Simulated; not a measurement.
# Run report: MgI2, single-point calculation

The run: single-point calculation of MgI2 (3 atoms in the cell). Method and program: DFT, LDA, plane waves, PAW, no spin polarisation.

The structure was built on a prototype by a generator. Some settings of this run were made unusual or wrong on purpose. The geometry comes from this level: r2scan-rvv10. Figures and captions count atoms from 1; the log counts them from 0 in places.

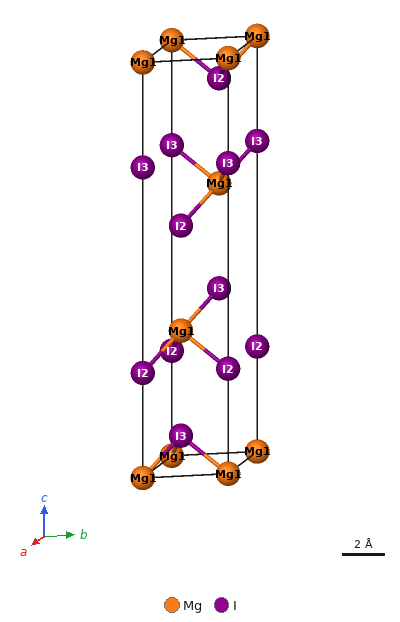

*The structure (ball-and-stick view of the cell 3 times as large as that of the calculation, set on its symmetry axes, seen slightly off an axis; atoms are numbered from 1 in the order of the input). An atom can appear more than once, as a periodic image.*

Near neighbours in the periodic cell (some may lie outside the picture): Mg has 6 I at 2.92 Å; I has 3 Mg at 2.92 Å.

Outcome:

```json
{"quantity": "outcome", "value": "converged"}
{"quantity": "space group (tolerance 0.01 Å)", "value": "R-3m (166)"}
{"quantity": "electrons treated", "value": "44"}
{"quantity": "free energy", "value": "−16606.8384 eV"}
{"quantity": "Fermi energy", "value": "5.243 eV"}
{"quantity": "gap on the k-point mesh", "value": "3.04 eV"}
{"quantity": "hardware", "value": "4 threads of Arm Neoverse V2, 24 GiB of memory available, shared host"}
{"quantity": "wall time", "value": "2.7 s (CPU time 7.7 s)"}
{"quantity": "peak memory", "value": "0.52 GiB"}
```

Some settings of this run were drawn to be unusual or wrong. It converged; results that depend on the unusual settings are not reference values. So coarse a mesh can miss the band edges, so the true gap of this method can be much smaller, or zero.

Input:
```yaml
crystal:
  lattice:
    - [2.0786779653, 1.2001252828, 6.8923459395]
    - [-2.0786779653, 1.2001252828, 6.8923459395]
    - [0.0, -2.4002505656, 6.8923459395]
  atoms:
    - { symbol: Mg, position: [0.0, 0.0, 0.0] }
    - { symbol: I, position: [0.2526882635, 0.2526882635, 0.2526882635] }
    - { symbol: I, position: [0.7473117365, 0.7473117365, 0.7473117365] }
kpoints:
  mp_grid: { grid: [1, 1, 1] }
hamiltonian:
  xc: lda
scf:
  occupations: { method: fixed }
output:
  optics:
    e_range: [0, 10]
    de: 0.2
    sigma: 0.03
    scissors: 2.5
    scheme: gaussian
    bands: scf
  write_density: true
  write_potential: true
  elf: true
  volumetric_format: npy
```

Run as:
```bash
dft run input.yaml --threads 4 --pin off --max-ram 3686MiB --backend cpu --events-out ev --progress --plain --runs-dir out
```

The program's output:
```
basis.fft_grid_basis auto: the FFT boxes are laid along the combinations [[1, -1, 0], [0, 1, 0], [0, -1, 1]] of the cell's own vectors, 4.157, 7.298 and 4.157 Å long. The dense box has 30×50×30 points. Along the cell's own vectors, as sized, it would have 50×50×50, 2.78 times as many. Of the 12 symmetry operations that the crystal satisfies within crystal.symmetry.tolerance (time reversal apart; of a slab, those that keep its plane) the dense box along the cell's own vectors carries 12, and the one as laid loses 8 of those. basis.fft_grid_basis: typed keeps the cell's own vectors: state it where this run's energies or levels are differenced outside the engine with another run's, or held beside a run that keeps those vectors. Those combinations have planes normal to reciprocal vector 3, as the cell's own vectors have. Each planar average written beside output.write_density, output.write_potential has a row for each plane of the box: 30. The volumetric files lie along those combinations, not along the cell's own vectors: a cube or XSF file states them, and fields.json those of NumPy files.
Engine: dft, aarch64-unknown-linux-gnu
Pseudopotentials: kind: paw
Pseudopotential: Mg, paw, valence charge 10, recommended cutoff 420 eV (normal), Mg.paw
Pseudopotential: I, paw, valence charge 17, recommended cutoff 420 eV (normal), I.paw
Functional definition: SPW92
  exchange = slater_x
  correlation = pw_c
Crystal: 3 atoms, lattice volume = 103.165 Å³
Basis set: ecut = 420 eV, 1991 PW (Γ), FFT grids on a1−a2, a2, −a2+a3
Bands: 27, of which v1, the nominal top of the filled ones, is band 22 counted from 1 (21 counted from 0)
Symmetry: 12 space group operations
Space group: R-3m (ITA 166), of the structure as read, at distance tolerance 4.7e-5 Å
k-points: 1
Non-local potential: Mg, projectors of the file, l = 0: 3, l = 1: 2, l = 2: 1
Non-local potential: I, projectors of the file, l = 0: 2, l = 1: 2, l = 2: 2, l = 3: 2
PAW form: soft (Blöchl's): semilocal exchange-correlation on the pseudo side does not see the compensation charge
PAW frozen core: Mg, regenerated for the run's functional, and the local potential with it (the file was generated under x = pbe(κ = 0.804, μ = 0.2195149727645171), c = pbe(β = 0.06672455060314922))
PAW frozen core: I, regenerated for the run's functional, and the local potential with it (the file was generated under x = pbe(κ = 0.804, μ = 0.2195149727645171), c = pbe(β = 0.06672455060314922))
PAW one-centre angular grid: Mg, 110 points (default); XC on 64 Gauss nodes
PAW one-centre angular grid: I, 590 points (default); XC on 64 Gauss nodes
Initial density: superposition of atomic densities (neutral atoms: chi_scale 0, normalization atom), corrected by the library's trained network
Initial wavefunctions: pseudopotential atomic-orbital guess
Functional: x = slater, c = lda
SCF iter   1: F=—  HF=-16607.281235 eV  |F-HF|=—  |Δ(HF+E_count)|=         —  Δρ=2.73e-2  dr2=1.46e0  ethr=1.77e-3  ⟨swp⟩=5.0  Hψ=103  notcnv=0  defer=2
preconditioner: auto → Resta (q_TF=auto, 2.367 Å⁻¹)  ε∞=3.5  [insulator: Δε(μ)=3.427 eV  Ē_g=9.217 eV  n_scr=28 (ndim 8)  ℏωp=14.6 eV  f_vac=0.099  ε∞_Penn≈3.5]
SCF iter   2: F=—  HF=-16606.923101 eV  |F-HF|=—  |Δ(HF+E_count)|=   3.58e-1  Δρ=1.46e-2  dr2=3.78e-1  ethr=1.77e-3  ⟨swp⟩=2.0  Hψ=42  notcnv=0  defer=3
SCF iter   3: F=—  HF=-16606.833546 eV  |F-HF|=—  |Δ(HF+E_count)|=   8.96e-2  Δρ=3.32e-3  dr2=1.65e-2  ethr=8.59e-4  ⟨swp⟩=2.0  Hψ=34  notcnv=0  defer=3
SCF iter   4: F=—  HF=-16606.837623 eV  |F-HF|=—  |Δ(HF+E_count)|=   4.08e-3  Δρ=9.38e-4  dr2=1.48e-3  ethr=3.75e-5  ⟨swp⟩=2.0  Hψ=36  notcnv=0  defer=3
SCF iter   5: F=—  HF=-16606.838347 eV  |F-HF|=—  |Δ(HF+E_count)|=   7.24e-4  Δρ=3.04e-4  dr2=1.31e-4  ethr=3.36e-6  ⟨swp⟩=3.0  Hψ=46  notcnv=0  defer=3
SCF iter   6: F=—  HF=-16606.838338 eV  |F-HF|=—  |Δ(HF+E_count)|=   8.75e-6  Δρ=6.89e-5  dr2=5.18e-6  ethr=2.97e-7  ⟨swp⟩=2.0  Hψ=44  notcnv=0  defer=3
SCF iter   7: F=—  HF=-16606.838359 eV  |F-HF|=—  |Δ(HF+E_count)|=   2.16e-5  Δρ=1.40e-5  dr2=3.28e-7  ethr=1.18e-8  ⟨swp⟩=3.0  Hψ=55  notcnv=0  defer=3
SCF iter   8: F=—  HF=-16606.838372 eV  |F-HF|=—  |Δ(HF+E_count)|=   1.29e-5  Δρ=3.53e-6  dr2=1.14e-8  ethr=7.46e-10  ⟨swp⟩=2.0  Hψ=35  notcnv=0  defer=3
SCF iter   9: F=—  HF=-16606.838372 eV  |F-HF|=—  |Δ(HF+E_count)|=   1.52e-9  Δρ=9.87e-7  dr2=1.15e-9  ethr=2.59e-11  ⟨swp⟩=2.0  Hψ=48  notcnv=0  defer=3
SCF iter  10: F=—  HF=-16606.838372 eV  |F-HF|=—  |Δ(HF+E_count)|=  9.42e-10  Δρ=3.18e-7  dr2=8.66e-11  ethr=2.61e-12  ⟨swp⟩=2.0  Hψ=48  notcnv=0  defer=3
SCF iter  11: F=-16606.838372 eV  HF=-16606.838372 eV  |F-HF|=0.00e0  |Δ(HF+E_count)|=  6.55e-11  Δρ=6.89e-8  dr2=4.81e-12  ethr=1.00e-12  ⟨swp⟩=11.0  Hψ=149  notcnv=0
SCF 1 converged in 11 iterations: F = -16606.838372 eV  dr2 = 4.81e-12
  greatest PAW one-centre occupation: 1.000 electrons in one spin orbital (limit 2), on the Mg atom at site 0 (counted from 0), in its partial waves of l = 0
```

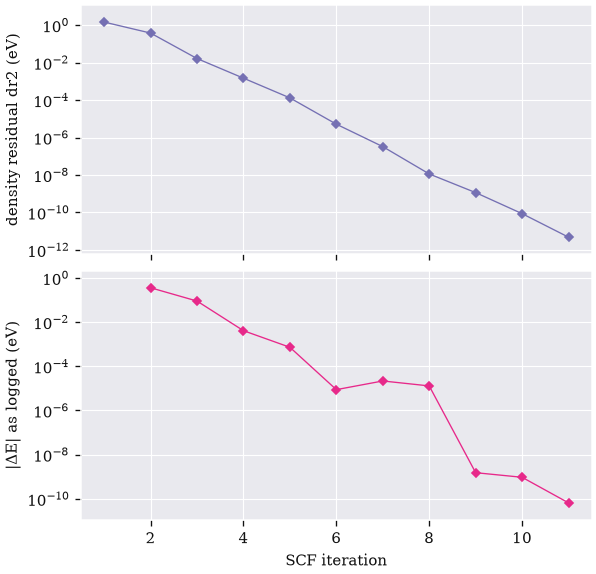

*Convergence of the self-consistent field: density residual dr2 and size of the energy change against the SCF iteration.*

The residual falls at every step.

```
Optics k sum: 0 of 1 k-points
Optics k sum: 1 of 1 k-points
Optics k sum: 0 of 1 k-points
Optics k sum: 1 of 1 k-points
Optics k sum: 0 of 1 k-points
Optics k sum: 1 of 1 k-points
SCF converged after 11 iterations
Free energy (F): -16606.838372 eV
Harris-Foulkes:  -16606.838372 eV  (|F-HF|=0.00e0)
Internal energy: -16606.838372 eV  (E = F + TS)
E sigma→0 (E₀):  -16606.838372 eV
Fermi energy:    5.242814 eV
--- Per-component energies (eV) ---
  E_band       = -1091.553647
  E_kinetic    = 474.519652
  E_local      = -5911.002023  (includes V_loc(G=0)·N_el)
  E_nonlocal   = -64.847721
  E_hartree    = 2799.205993
  E_xc         = -284.819537
  E_vxc        = -297.024821  (∫ρ·V_xc dr)
  E_paw        = -9604.765199  (= ΣΔE_a)
  E_vpaw       = -891.610879  (= ΣTr[D̂ρ^β])
  E_aug_tail   = 0.000126  (compensation charges beyond the density's cutoff)
  E_ewald      = -4016.842572
  E_core_change = 1.712909  (= ΣΔE_core)
  E_smearing   = -0.000000  (= −TS)
  E_closure    = 0.000000  (closes the sum)
  Σ components = -16606.838372   (vs F -16606.838372, Δ=0.00e0)
--- Band table (eV) ---
  k-point 0: bands = ["-70.6482", "-38.1241", "-38.0498", "-38.0498", "-37.5908", "-37.5904", "-37.5315", "-37.5315", "-37.5301", "-37.5301", "-37.3921", "-37.3921", "-37.3916", "-37.3916", "-6.7760", "-5.9801", "1.4085", "4.8138", "4.8138", "5.2222", "5.2222", "5.2428", "8.2821", "9.4114", "11.1596", "11.1596", "12.3204"]
```

File rho_z.tsv:
```
# z_ang	rho[e/angstrom^3]
# format = dft-planar-average/11
# lattice	2.078677965	1.200125283	6.892345940
# lattice	-2.078677965	1.200125283	6.892345940
# lattice	0.000000000	-2.400250566	6.892345940
# sites	3
# site	12	0.000000000	0.000000000	0.000000000
# site	53	0.000000000	0.000000000	5.224844781
# site	53	0.000000000	0.000000000	15.452193038
0.000000	6.205724e-1
0.243278	5.783829e-1
0.486555	4.836705e-1
0.729833	4.071312e-1
0.973111	4.002271e-1
1.216388	4.570505e-1
1.459666	5.326423e-1
1.702944	5.831638e-1
1.946222	5.851017e-1
2.189499	5.352546e-1
2.432777	4.460234e-1
2.676055	3.422934e-1
2.919332	2.550129e-1
3.162610	2.041179e-1
3.405888	1.857971e-1
3.649165	1.827339e-1
3.892443	1.857971e-1
4.135721	2.041179e-1
4.378999	2.550129e-1
4.622276	3.422934e-1
4.865554	4.460234e-1
5.108832	5.352546e-1
5.352109	5.851017e-1
5.595387	5.831638e-1
5.838665	5.326423e-1
6.081942	4.570505e-1
6.325220	4.002271e-1
6.568498	4.071312e-1
6.811776	4.836705e-1
7.055053	5.783829e-1
```

File optics_head.txt:
```
# E[eV]	eps2_xx	eps2_yy	eps2_zz	eps2_xy	eps2_xz	eps2_yz	eps1_xx	eps1_yy	eps1_zz	eps1_xy	eps1_xz	eps1_yz	loss_summed_bands_xx	loss_summed_bands_yy	loss_summed_bands_zz
# format = dft-optics/6
# eps_inf(xx yy zz) = 3.784122 3.784122 3.643411
# eps_inf_bands = summed_by_request
# eps_inf_summed_bands(xx yy zz) = 3.784122 3.784122 3.643411
# k_sum = mesh_cells
# eps2_relative_error = 0.1321
# eps_inf_relative_error = 0.0171
# f_sum_n_eff(xx yy zz) = 10.866085 10.866085 10.947251 of n_electrons = 44.000000
# f_sum_n_eff_momentum_only(xx yy zz) = 10.363038 10.363038 10.233337
# loss_f_sum_n_eff(xx yy zz) = 15.215839 15.215839 15.189741
# perfect_screening_sum(xx yy zz) = 0.735738 0.735738 0.725532
# perfect_screening_sum_on_rows(xx yy zz) = 0.657861 0.657861 1.111935
# the maxima of the summed bands' own loss function (the loss_summed_bands columns) are measured between the rows too: peak_sampling_summed_bands says what part of their heights the rows count for, and missed_extrema_summed_bands lists those of which they count for under four fifths, the half width
# peak_sampling_summed_bands_xx(least_part_sampled least_sampled_at_ev n_extrema n_missed) = 3.716348e-1 5.708462922549748 19 3
# missed_extrema_summed_bands_xx_0(kind at_ev height curvature_half_width_ev lorentzian_area_ev part_sampled) = finite 5.708462922549748 1.234655e-2 7.039619e-2 2.730515e-3 3.716348e-1
# missed_extrema_summed_bands_xx_1(kind at_ev height curvature_half_width_ev lorentzian_area_ev part_sampled) = finite 5.902582474613523 1.478114e-2 1.180517e-1 5.481884e-3 5.948935e-1
# missed_extrema_summed_bands_xx_2(kind at_ev height curvature_half_width_ev lorentzian_area_ev part_sampled) = finite 8.096965316845957 8.686718e-2 1.565493e-1 4.272252e-2 7.227284e-1
# peak_sampling_summed_bands_yy(least_part_sampled least_sampled_at_ev n_extrema n_missed) = 3.716348e-1 5.708462922549747 19 3
# missed_extrema_summed_bands_yy_0(kind at_ev height curvature_half_width_ev lorentzian_area_ev part_sampled) = finite 5.708462922549747 1.234655e-2 7.039619e-2 2.730515e-3 3.716348e-1
# missed_extrema_summed_bands_yy_1(kind at_ev height curvature_half_width_ev lorentzian_area_ev part_sampled) = finite 5.9025824746135225 1.478114e-2 1.180517e-1 5.481884e-3 5.948935e-1
# missed_extrema_summed_bands_yy_2(kind at_ev height curvature_half_width_ev lorentzian_area_ev part_sampled) = finite 8.096965316845957 8.686718e-2 1.565493e-1 4.272252e-2 7.227284e-1
# peak_sampling_summed_bands_zz(least_part_sampled least_sampled_at_ev n_extrema n_missed) = 6.522227e-1 7.109150828869997 14 2
# missed_extrema_summed_bands_zz_0(kind at_ev height curvature_half_width_ev lorentzian_area_ev part_sampled) = finite 7.109150828869997 6.890299e-2 1.244137e-1 2.693123e-2 6.522227e-1
# missed_extrema_summed_bands_zz_1(kind at_ev height curvature_half_width_ev lorentzian_area_ev part_sampled) = finite 7.280925797803163 5.083251e-2 1.355216e-1 2.164212e-2 7.371478e-1
# n_bands = 27
# the loss_summed_bands columns' heights are not shown to be converged in n_bands (the SCF's count)
# valid_up_to_ev = 8.964576
# loss_band_truncation_warned_of = loss_summed_bands_xx loss_summed_bands_yy loss_summed_bands_zz
# least_direct_gap_ev = 3.039316e0 at k(fractional) = 0.000000 0.000000 0.000000, k_point = 0, channel = 0, bands = 21 22 (counted from 0)
# evaluated_top_ev = 87.400000
# all_electron_strengths = true
```
